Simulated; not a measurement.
C2H6ClNSi (SMILES N=CC([SiH3])Cl)

Input file:

```
crystal:
  periodic: [false, false, false]
  atoms:
    - {symbol: N, position_ang: [0.344136, 0.567172, 2.179749]}
    - {symbol: C, position_ang: [0.790723, 0.050328, 1.118330]}
    - {symbol: C, position_ang: [0.000595, -0.690357, 0.087958]}
    - {symbol: Si, position_ang: [-0.491613, 0.444118, -1.357804]}
    - {symbol: Cl, position_ang: [0.960334, -2.040162, -0.596772]}
    - {symbol: H, position_ang: [-0.653564, 0.377382, 2.298099]}
    - {symbol: H, position_ang: [1.851262, 0.179483, 0.885476]}
    - {symbol: H, position_ang: [-0.894104, -1.128461, 0.535898]}
    - {symbol: H, position_ang: [-1.368480, 1.519794, -0.826745]}
    - {symbol: H, position_ang: [0.742598, 1.026555, -1.936149]}
    - {symbol: H, position_ang: [-1.216686, -0.362949, -2.367540]}
basis:
  gaussian: {orbitals: def2-TZVPP}
hamiltonian: {xc: pbe0, dispersion: d4}
output: {orbitals: {seedname: orbitals}}
```

Run with:

```sh
dft run in.yaml --threads 4 --pin off --events-out ev --progress --plain --max-ram 10444MiB
```

Geometry: PBE0-D4/def2-TZVP.

Level of theory: RKS PBE0-D4/def2-TZVPP.

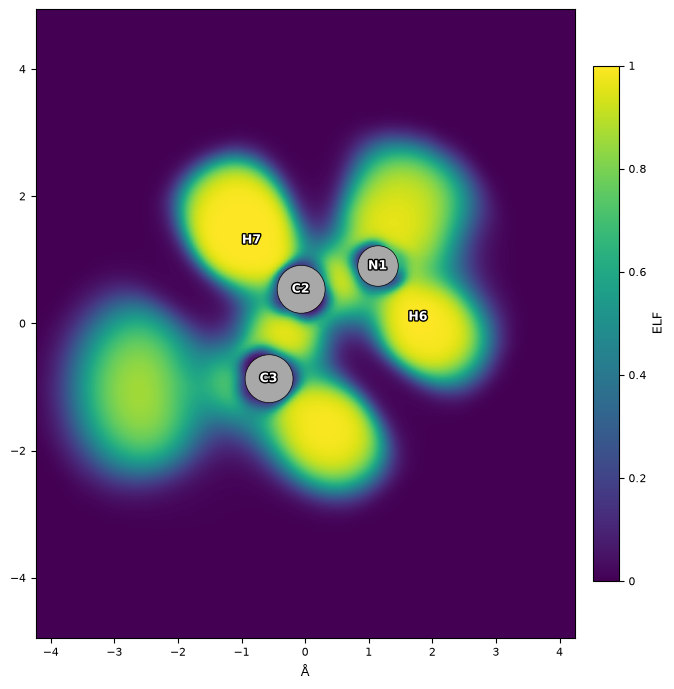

Figure 1. ELF on the plane of atoms N1, C2 and H7. Grey discs cover the atomic cores.

Question: What do the fields say about this system?

Answer: Atoms in the plane: N, C and H. C–N (1.26 Å): the ELF peaks at about 0.90 between the atoms; a short, multiple covalent bond. C–C (1.49 Å): the ELF peaks at about 0.95 between the atoms: localised, covalent bonding. N–H (1.02 Å): the ELF climbs to about 1 towards the hydrogen, as it does in any bond to H (a covalent bond by its length). C–H (1.09 Å): the ELF climbs to about 1 towards the hydrogen (an ordinary covalent bond to hydrogen). The ELF also peaks beside Cl5 and N1, away from the bonds: lone-pair regions.

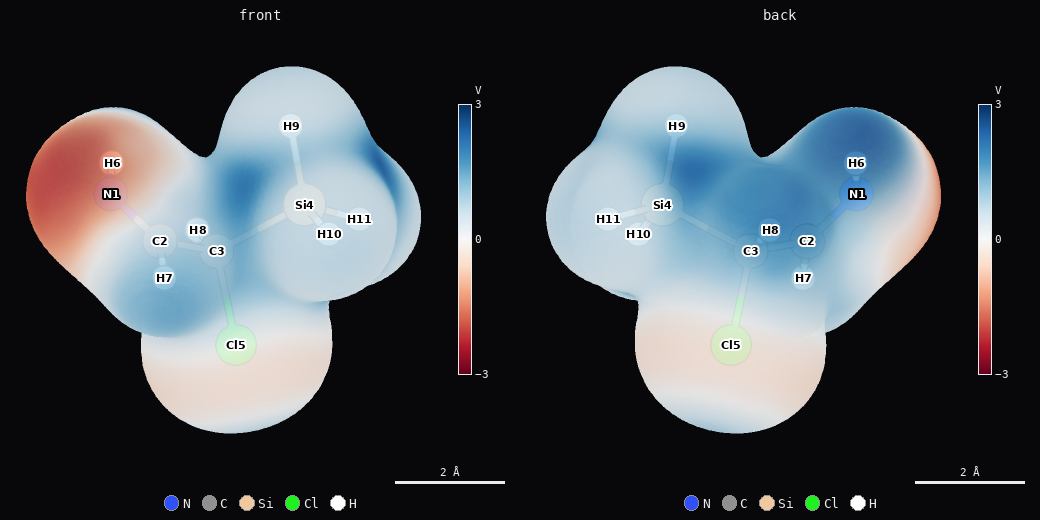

Figure 2. The molecular electrostatic potential painted on the density surface at 0.004 e/bohr³, seen from the front and from behind; the colour scale runs from red (negative) to blue (positive).

Question: Where is the surface potential most negative and most positive?

Answer: The most negative region (about −2.0 V) lies over N1, the most positive (about +2.3 V) over Si4 and H6. Cl5 shows a σ-hole: about +0.9 V at the tip opposite its bond, against about −0.2 V on its flanks. N1 is a likely acceptor of a hydrogen bond.

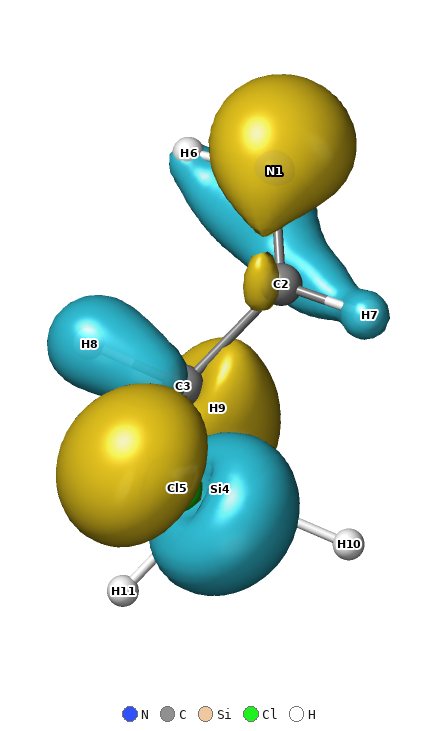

Figure 3. The HOMO−1 at ±0.15 Å⁻³ᐟ² (yellow and cyan are the two phases), seen at an oblique angle.

Question: Describe this orbital and give its energy.

Answer: By Hirshfeld shares it lies mainly on Cl5 (about 40 %), N1 (about 25 %), C3 (about 15 %), Si4 (about 10 %) and C2 (about 5 %). Its energy is −8.48 eV.

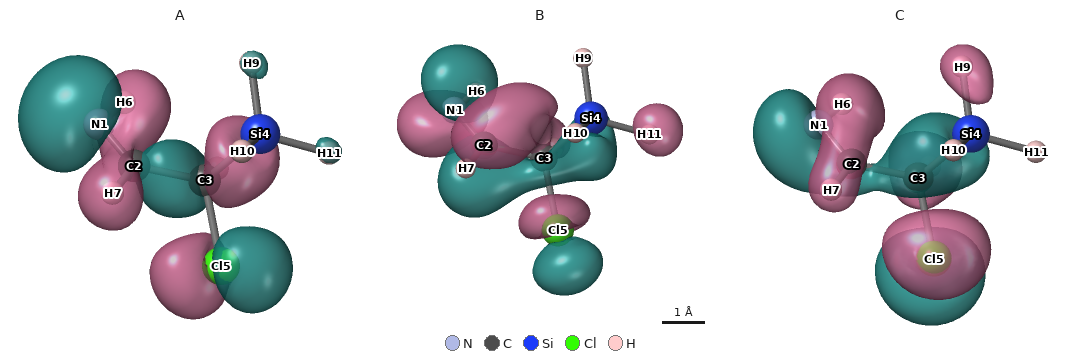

Figure 4. Three frontier orbitals at ±0.08 Å⁻³ᐟ² (teal and pink are the two phases), in no order.

Question: Which picture is the HOMO−1, the HOMO and the LUMO?

Answer: C is the HOMO−1 (−8.48 eV). By Hirshfeld shares it lies mainly on Cl5 (about 40 %), N1 (about 25 %), C3 (about 15 %), Si4 (about 10 %) and C2 (about 5 %). A is the HOMO (−7.82 eV). By Hirshfeld shares it lies mainly on N1 (about 45 %), Cl5 (about 15 %), C3 (about 10 %) and C2 (about 10 %). B is the LUMO (−0.93 eV). By Hirshfeld shares it lies mainly on N1 (about 30 %), C2 (about 30 %), Cl5 (about 10 %), C3 (about 10 %) and Si4 (about 10 %).

Question: What is the HOMO–LUMO gap?

Answer: 6.89 eV between the orbital energies.

The PBE0-D4/def2-TZVPP single point behind this (11 atoms in its input) took 3.9 s (wall time) on 4 threads of Arm Neoverse V2. The host was shared with other jobs. The program was a development build.
